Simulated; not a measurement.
# Simulated STM of Ir(100)-(2x1) missing row, part 2 of 3

What would an STM show on Ir(100)-(2x1) missing row at several biases?

Plane-wave DFT, LDA, built-in PAW (the session's first sound run).

So far, work function, upper face (eV): step 2 (relaxation) 5.44.

### Step 3. Images and spectra

This step: plane-wave DFT, LDA, built-in PAW; Tersoff-Hamann images.

In the Tersoff-Hamann model the current follows the density of the states between the Fermi level and the bias, at the tip's place. That density is a faint tail, so the mesh is dense, empty bands are added and converged tightly, and narrow windows give the spectrum.

File input.yaml:

```yaml
crystal:
  lattice:
    - [5.4305800795, 0.0, 0.0]
    - [0.0, 2.7152900398, 0.0]
    - [0.0, 0.0, 22.76]
  atoms:
    - { symbol: Ir, position: [0.25, 0.5, 0.3734622144] }
    - { symbol: Ir, position: [0.75, 0.5, 0.3734622144] }
    - { symbol: Ir, position: [0.0, 0.0, 0.4578207381] }
    - { symbol: Ir, position: [0.5, 0.0, 0.4578207381] }
    - { symbol: Ir, position: [0.263188741, 0.5, 0.5410910007] }
    - { symbol: Ir, position: [0.736811259, 0.5, 0.5410910007] }
    - { symbol: Ir, position: [0.0, 0.0, 0.6117272574] }
kpoints:
  mp_grid: { grid: [12, 22, 1] }
hamiltonian:
  xc: lda
scf:
  occupations: { method: fermi_dirac, width: 0.05 }
  convergence: { dr2_threshold: 1.0e-09 }
  n_extra_bands: 17
efield:
  axis: 3
  dipole_correction: true
  ramp_position: 0.97
  ramp_width: 0.06
output:
  band_densities:
    - { e_range: [-0.05, 0] }
    - { e_range: [-0.4, 0] }
    - { e_range: [-1.2, 0] }
    - { e_range: [0, 0.05] }
    - { e_range: [0, 0.4] }
    - { e_range: [0, 1.2] }
    - { e_range: [-2.0, -1.8] }
    - { e_range: [-1.8, -1.6] }
    - { e_range: [-1.6, -1.4] }
    - { e_range: [-1.4, -1.2] }
    - { e_range: [-1.2, -1.0] }
    - { e_range: [-1.0, -0.8] }
    - { e_range: [-0.8, -0.6] }
    - { e_range: [-0.6, -0.4] }
    - { e_range: [-0.4, -0.2] }
    - { e_range: [-0.2, 0.0] }
    - { e_range: [0.0, 0.2] }
    - { e_range: [0.2, 0.4] }
    - { e_range: [0.4, 0.6] }
    - { e_range: [0.6, 0.8] }
    - { e_range: [0.8, 1.0] }
    - { e_range: [1.0, 1.2] }
    - { e_range: [1.2, 1.4] }
    - { e_range: [1.4, 1.6] }
    - { e_range: [1.6, 1.8] }
    - { e_range: [1.8, 2.0] }
  band_residual_tolerance: 0.0001
  dos: { projected: true, e_range: [-5, 4] }
  write_potential: true
  write_density: true
  volumetric_format: npy
```

Command:

```console
$ dft run input.yaml --threads 2 --pin off --max-ram 3072MiB --backend cpu --events-out ev --progress --plain --runs-dir out
```

Numbers of over 12 decimals in the logs are rounded to 6 here.

Output:

```text
[...]
Crystal: 7 atoms, lattice volume = 335.610 Å³
Basis set: ecut = 420 eV, 6587 PW (Γ)
Bands: 77, of which v1, the nominal top of the filled ones, is band 60 counted from 1 (59 counted from 0)
Symmetry: 4 space group operations
[...]
k-points: 84 of 264
[...]
SCF iter   1: F=—  HF=-81636.774289 eV  |F-HF|=—  |Δ(HF+E_count)|=         —  Δρ=7.69e-3  dr2=6.98e-1  ethr=1.77e-3  p=0.051 e·Å  D=2.75e-2 V/Å  ΔV_dip=-0.63 eV  dr2_dipole=8.91e-4  V_vac-E_F(+/−)=4.92/5.55 eV  ⟨swp⟩=8.3  Hψ=29357  notcnv=0  defer=230
[...]
SCF iter  12: F=-81636.731036 eV  HF=-81636.731036 eV  |F-HF|=1.46e-11  |Δ(HF+E_count)|=   1.31e-9  Δρ=1.79e-7  dr2=1.78e-10  ethr=1.00e-12  p=0.033 e·Å  D=1.76e-2 V/Å  ΔV_dip=-0.40 eV  dr2_dipole=5.21e-12  V_vac-E_F(+/−)=5.46/5.86 eV  ⟨swp⟩=19.3  Hψ=26225  notcnv=0
SCF 1 converged in 12 iterations: F = -81636.731036 eV  dr2 = 1.78e-10
[...]
SCF converged after 12 iterations
Free energy (F): -81636.731036 eV
[...]
Internal energy: -81636.645010 eV  (E = F + TS)
E sigma→0 (E₀):  -81636.688023 eV
Entropy (-TS):   -0.086027 eV (-12.290 meV/atom)
Fermi energy:    3.487031 eV
Dipole field:    D = 0.017576 V/Å  (p = 0.032598 e·Å, saw-weighted, corrected)
Work function:   Φ+ = 5.4559 eV   Φ− = 5.8560 eV
[...]
--- Band table (eV; the first three rows and the last of 84) ---
  k-point 0: bands = [... 56 lower, 2.8784, 3.2574, 3.2667, 3.4339, 4.0090, 4.0576, 4.1679, 4.3270, ... 13 higher]
  k-point 1: bands = [... 56 lower, 2.9847, 3.0903, 3.2549, 3.6248, 3.6298, 3.9211, 4.0573, 4.2957, ... 13 higher]
  k-point 2: bands = [... 56 lower, 2.7381, 3.0724, 3.2101, 3.3832, 3.6967, 3.7240, 3.9194, 4.1733, ... 13 higher]
  k-point 83: bands = [... 56 lower, 3.3142, 3.4942, 3.8118, 4.3394, 4.4095, 4.5733, 4.7516, 6.7791, ... 13 higher]
--- Band densities, each state counted as filled ---
  window                                       electrons  max residual (eV)  cut levels
  e_range: [-0.05, 0]                           0.454545             4.8e-6           0
  e_range: [-0.4, 0]                            4.128788             4.8e-6           0
  e_range: [-1.2, 0]                           11.484848             4.8e-6           0
  e_range: [0, 0.05]                            0.598485             9.6e-6           0
  e_range: [0, 0.4]                             4.022727             4.0e-5           0
  e_range: [0, 1.2]                            10.757576             4.0e-5           0
  e_range: [-2, -1.8]                           1.939394             3.3e-6           0
  e_range: [-1.8, -1.6]                         1.939394             3.3e-6           0
  e_range: [-1.6, -1.4]                         1.583333             3.4e-6           0
  e_range: [-1.4, -1.2]                         1.757576             3.3e-6           0
  e_range: [-1.2, -1]                           1.962121             3.1e-6           0
  e_range: [-1, -0.8]                           1.734848             3.0e-6           0
  e_range: [-0.8, -0.6]                         1.393939             2.8e-6           0
  e_range: [-0.6, -0.4]                         2.265152             2.9e-6           0
  e_range: [-0.4, -0.2]                         1.992424             3.4e-6           0
  e_range: [-0.2, 0]                            2.136364             4.8e-6           0
  e_range: [0, 0.2]                             2.159091             4.0e-5           0
  e_range: [0.2, 0.4]                           1.863636             3.9e-5           0
  e_range: [0.4, 0.6]                           1.159091             3.4e-5           0
  e_range: [0.6, 0.8]                           1.522727             3.4e-5           0
  e_range: [0.8, 1]                             2.803030             3.4e-5           0
  e_range: [1, 1.2]                             1.250000             3.1e-5           0
  e_range: [1.2, 1.4]                           1.250000             3.3e-5           0
  e_range: [1.4, 1.6]                           0.924242             2.9e-5           0
  e_range: [1.6, 1.8]                           0.454545             3.1e-5           0
  e_range: [1.8, 2]                             0.462121             4.9e-5           0
```

The job ended after 5 min (2 threads of Arm Neoverse N1, shared host; peak memory 2.1 GiB; 10 min of CPU time).

Reading the cycles: dr2 is the Hartree energy of the density residual (eV), the measure of convergence; HF is the Harris–Foulkes estimate of the energy, which meets the free energy F at convergence.

Numbers from this step:

| Quantity | Value |
| --- | --- |
| energy at zero smearing | -81636.6880 eV |
| work function, upper face | 5.456 eV |
| work function, lower face | 5.856 eV |
| dipole along the normal | 0.03260 e·Å |
| decay constant at -0.05 V | 1.242 Å⁻¹ |
| decay constant at -0.4 V | 1.287 Å⁻¹ |
| decay constant at -1.2 V | 1.311 Å⁻¹ |
| decay constant at +0.05 V | 1.279 Å⁻¹ |
| decay constant at +0.4 V | 1.245 Å⁻¹ |
| decay constant at +1.2 V | 1.210 Å⁻¹ |
| step between the vacuum levels | -0.4000 eV |

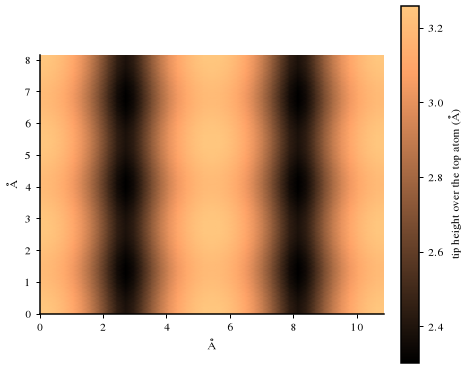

Tip height over the top atom over a1 and a2. Constant current at the density 3.755e-04 e/Å^3, sample bias +1.2 V. The cell is repeated, with its origin at the lower left corner.

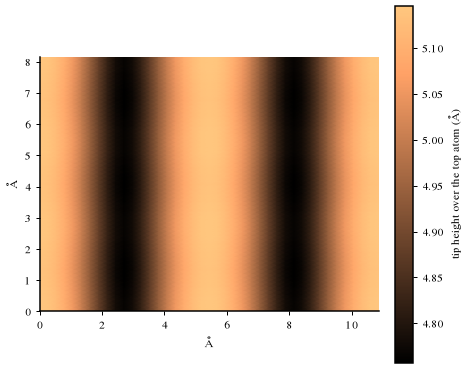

Tip height over the top atom over a1 and a2. Constant current at the density 2.980e-06 e/Å^3, sample bias +1.2 V. The cell is repeated, with its origin at the lower left corner.

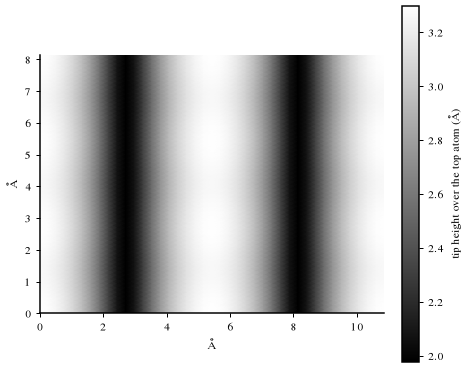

Tip height over the top atom over a1 and a2. Constant current at the density 3.825e-04 e/Å^3, sample bias -1.2 V. The cell is repeated, with its origin at the lower left corner.

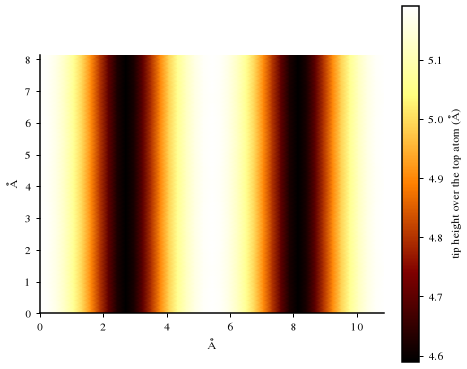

Tip height over the top atom over a1 and a2. Constant current at the density 2.025e-06 e/Å^3, sample bias -1.2 V. The cell is repeated, with its origin at the lower left corner.

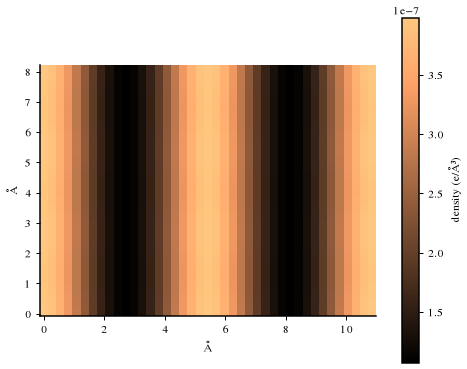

Density over a1 and a2. Constant height 5 Å over the top atom, sample bias -0.05 V. The cell is repeated, with its origin at the lower left corner.

Table of local density of states 4 A over the top atom by energy, zero at the Fermi level; values in e/(Å³ eV):

| energy (eV) | mean over the cell | over Ir (atom 7) |
| --- | --- | --- |
| -1.90 | 2.7e-6 | 5.1e-6 |
| -1.70 | 2.7e-6 | 5.2e-6 |
| -1.50 | 2.5e-6 | 4.2e-6 |
| -1.30 | 3.2e-6 | 5.6e-6 |
| -1.10 | 1.0e-5 | 1.9e-5 |
| -0.90 | 9.8e-6 | 1.7e-5 |
| -0.70 | 5.4e-6 | 6.9e-6 |
| -0.50 | 2.1e-5 | 4.0e-5 |
| -0.30 | 3.4e-5 | 6.8e-5 |
| -0.10 | 6.1e-5 | 1.2e-4 |
| -0.03 | 6.0e-5 | 1.1e-4 |
| 0.03 | 2.7e-5 | 5.0e-5 |
| 0.10 | 3.0e-5 | 5.4e-5 |
| 0.30 | 2.2e-5 | 3.2e-5 |
| 0.50 | 1.6e-5 | 2.7e-5 |
| 0.70 | 3.3e-5 | 5.2e-5 |
| 0.90 | 3.9e-5 | 6.5e-5 |
| 1.10 | 2.8e-5 | 4.6e-5 |
| 1.30 | 3.0e-5 | 4.7e-5 |
| 1.50 | 3.2e-5 | 5.0e-5 |
| 1.70 | 3.8e-5 | 5.9e-5 |
| 1.90 | 5.3e-5 | 8.6e-5 |

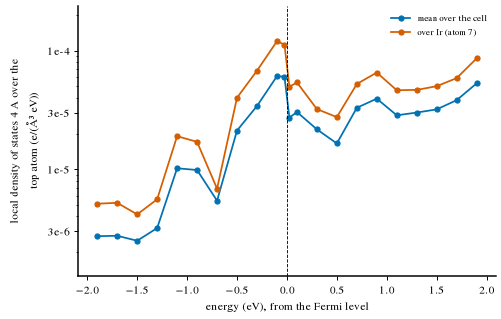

Local density of states 4 A over the top atom, plotted against energy.

States from 0 to 0.05 eV. Planar mean of the window's density against height over the top atom:

| height over the top atom (Å) | planar mean of the window's density (e/Å³) |
| --- | --- |
| 1.50 | 6.3e-4 |
| 1.75 | 3.6e-4 |
| 2.00 | 2.0e-4 |
| 2.25 | 1.1e-4 |
| 2.50 | 6.1e-5 |
| 2.75 | 3.3e-5 |
| 3.00 | 1.7e-5 |
| 3.25 | 9.2e-6 |
| 3.50 | 4.9e-6 |
| 3.75 | 2.6e-6 |
| 4.00 | 1.4e-6 |
| 4.25 | 7.2e-7 |
| 4.50 | 3.8e-7 |
| 4.75 | 2.0e-7 |
| 5.00 | 1.0e-7 |
| 5.25 | 5.5e-8 |
| 5.50 | 2.9e-8 |
| 5.75 | 1.6e-8 |
| 6.00 | 8.2e-9 |
| 6.25 | 4.4e-9 |
| 6.50 | 2.3e-9 |
| 6.75 | 1.2e-9 |
| 7.00 | 6.7e-10 |

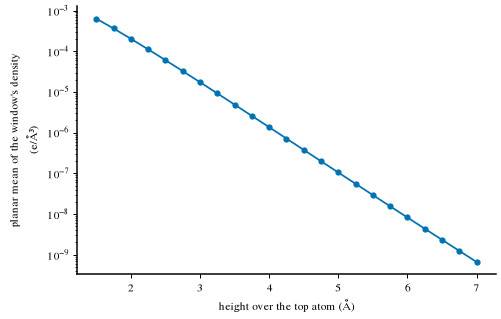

Planar mean of the window's density, plotted against height over the top atom.

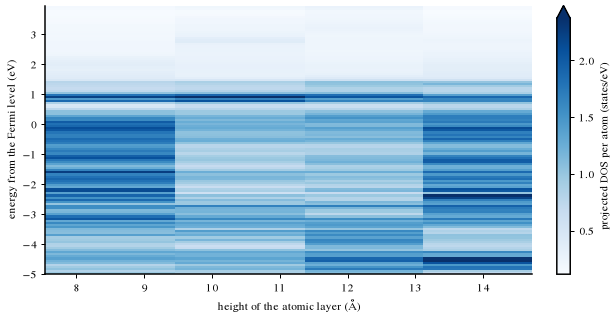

Projected DOS per atom over height of the atomic layer and energy from the Fermi level. Layers: Ir2 Ir2 Ir2 Ir from below.

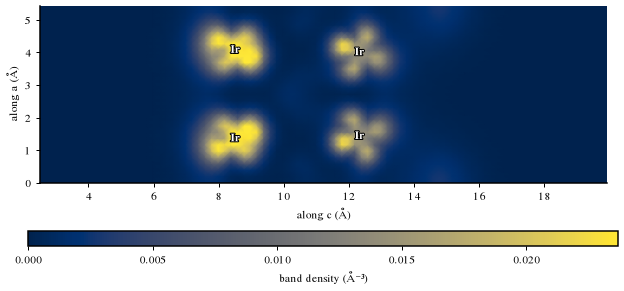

Band density in the ca plane at fractional y = 0.500, with atoms of Ir within 0.2 Å of it. The far vacuum is left out of the map.

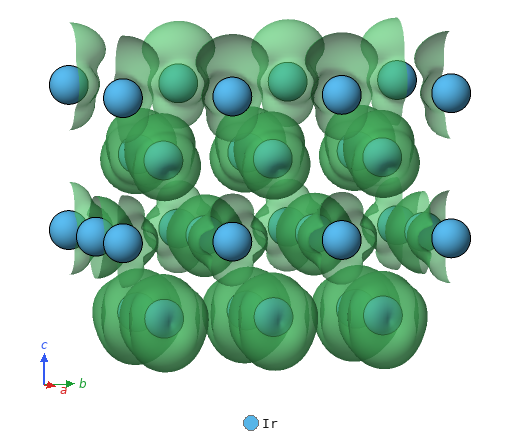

Surface of band density = 0.0043 Å⁻³, which holds about 70 % of the integral of its size. 1×3×1 cells are drawn.

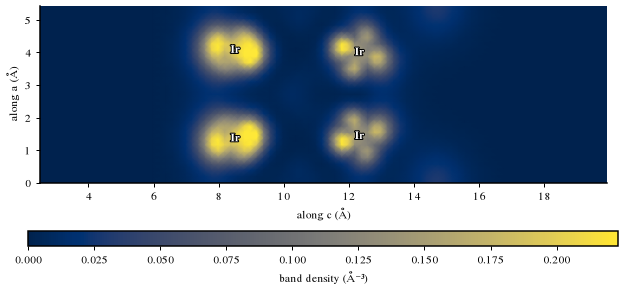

Band density in the ca plane at fractional y = 0.500, with atoms of Ir within 0.2 Å of it. The far vacuum is left out of the map.

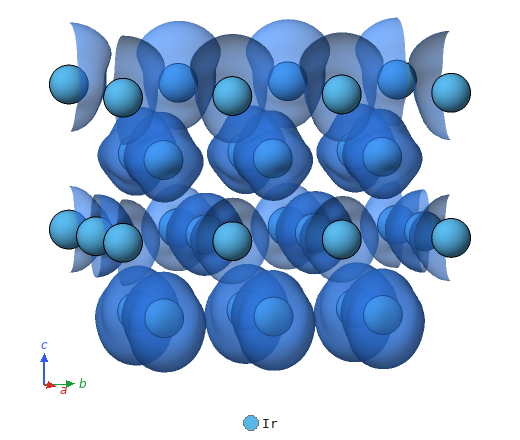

Surface of band density = 0.039 Å⁻³, which holds about 70 % of the integral of its size. 1×3×1 cells are drawn.

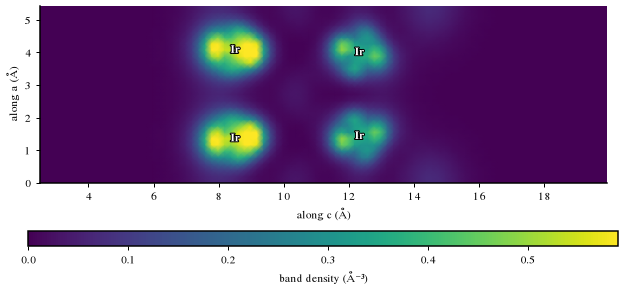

Band density in the ca plane at fractional y = 0.500, with atoms of Ir within 0.2 Å of it. The far vacuum is left out of the map.

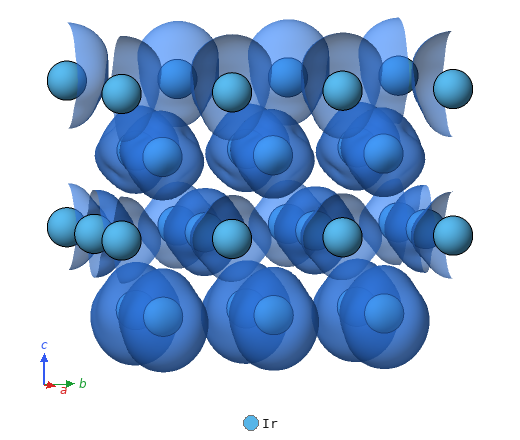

Surface of band density = 0.1 Å⁻³, which holds about 70 % of the integral of its size. 1×3×1 cells are drawn.

By hand: a state at energy E under a flat barrier decays with κ = 0.512 √(barrier in eV) Å⁻¹. For the window at +0.05 V the mean barrier is 5.46 − (+0.03) = 5.43 eV, so κ = 1.19 Å⁻¹ for states at the zone centre; the fit gives 1.28 Å⁻¹. It is larger, as for states with momentum along the surface, which decay faster.

Over the biases and setpoints the corrugation runs from 0.35 to 1.6 Å.

### Step 4. Varying the input

A run with a changed input: it repeats the earlier run that gave the images with kpoints.mp_grid.grid from [12, 22, 1] to [3, 6, 1]; its output block differs too.

input.yaml, the sections that differ from step 3:

```yaml
kpoints:
  mp_grid: { grid: [3, 6, 1] }
output:
  band_densities: [{ e_range: [-0.4, 0] }, { e_range: [0, 0.4] }]
  write_potential: true
  write_density: true
  volumetric_format: npy
# crystal, hamiltonian, scf, efield: as in step 3
```

Output:

```text
[...]
Crystal: 7 atoms, lattice volume = 335.610 Å³
Basis set: ecut = 420 eV, 6587 PW (Γ)
Bands: 77, of which v1, the nominal top of the filled ones, is band 60 counted from 1 (59 counted from 0)
Symmetry: 4 space group operations
[...]
k-points: 8 of 18
[...]
SCF iter   1: F=—  HF=-81636.623115 eV  |F-HF|=—  |Δ(HF+E_count)|=         —  Δρ=7.96e-3  dr2=6.84e-1  ethr=1.77e-3  p=0.051 e·Å  D=2.75e-2 V/Å  ΔV_dip=-0.63 eV  dr2_dipole=8.53e-2  V_vac-E_F(+/−)=4.91/5.53 eV  ⟨swp⟩=8.9  Hψ=2764  notcnv=0  defer=20
[...]
SCF iter  11: F=-81636.589947 eV  HF=-81636.589947 eV  |F-HF|=1.31e-10  |Δ(HF+E_count)|=   3.29e-9  Δρ=2.04e-7  dr2=2.96e-10  ethr=1.00e-12  p=0.040 e·Å  D=2.18e-2 V/Å  ΔV_dip=-0.50 eV  dr2_dipole=2.22e-11  V_vac-E_F(+/−)=5.26/5.76 eV  ⟨swp⟩=14.8  Hψ=2221  notcnv=0
SCF 1 converged in 11 iterations: F = -81636.589947 eV  dr2 = 2.96e-10
[...]
SCF converged after 11 iterations
Free energy (F): -81636.589947 eV
[...]
Internal energy: -81636.503652 eV  (E = F + TS)
E sigma→0 (E₀):  -81636.546800 eV
Entropy (-TS):   -0.086295 eV (-12.328 meV/atom)
Fermi energy:    3.586300 eV
Dipole field:    D = 0.021841 V/Å  (p = 0.040509 e·Å, saw-weighted, corrected)
Work function:   Φ+ = 5.2592 eV   Φ− = 5.7563 eV
[...]
--- Band table (eV; the first three rows and the last of 8) ---
  k-point 0: bands = [... 56 lower, 2.9713, 3.3368, 3.3380, 3.5433, 4.1199, 4.1563, 4.2375, 4.3891, ... 13 higher]
  k-point 1: bands = [... 56 lower, 2.5574, 3.0809, 3.2869, 3.4616, 3.6941, 3.8471, 3.9885, 4.3350, ... 13 higher]
  k-point 2: bands = [... 56 lower, 3.1640, 3.3888, 3.6650, 3.7269, 3.9008, 4.3034, 4.4968, 4.6781, ... 13 higher]
  k-point 7: bands = [... 56 lower, 3.4193, 3.8286, 3.8399, 4.4022, 4.4695, 4.5566, 4.9178, 6.6893, ... 13 higher]
--- Band densities, each state counted as filled ---
  window                                       electrons  max residual (eV)  cut levels
  e_range: [-0.4, 0]                            3.555556             3.2e-6           0
  e_range: [0, 0.4]                             5.555556             4.8e-5           0
```

Wall time 25 s (2 threads); peak memory 0.63 GiB.

| quantity | this run | earlier run | difference |
| --- | --- | --- | --- |
| work function, upper face (eV) | 5.259 | 5.456 | -0.20 |
| work function, lower face (eV) | 5.756 | 5.856 | -0.100 |
| dipole along the normal (e·Å) | 0.04051 | 0.03260 | 0.0079 |
| decay constant at -0.4 V (Å⁻¹) | 1.312 | 1.287 | 0.024 |
| decay constant at +0.4 V (Å⁻¹) | 1.224 | 1.245 | -0.021 |
| corrugation at +0.4 V, setpoint from 3 Å (Å) | 0.9487 | 0.9289 | 0.020 |

What moves beyond 0.01 in its unit (for the dipole 0.5 % and 5e-5 e·Å, for corrugations under 0.1 Å a tenth of their size): dipole along the normal (+0.00791 e·Å), work function, upper face (-0.197 eV), work function, lower face (-0.0996 eV), decay constant at -0.4 V (+0.0244 Å⁻¹) and decay constant at +0.4 V (-0.0215 Å⁻¹), among others.

The change shows in the results, which are not taken further.

(Part 2 of 3 ends here.)

[Logs are printed without paths, hosts, clocks, repeated set-up lines and the standing remarks that a program may print on its own settings, such as how far it seeks lower states.]

[Hosts, paths, dates, database ids (printed as entryN), source tags and the programs' standing remarks are cut or masked in the printed files.]
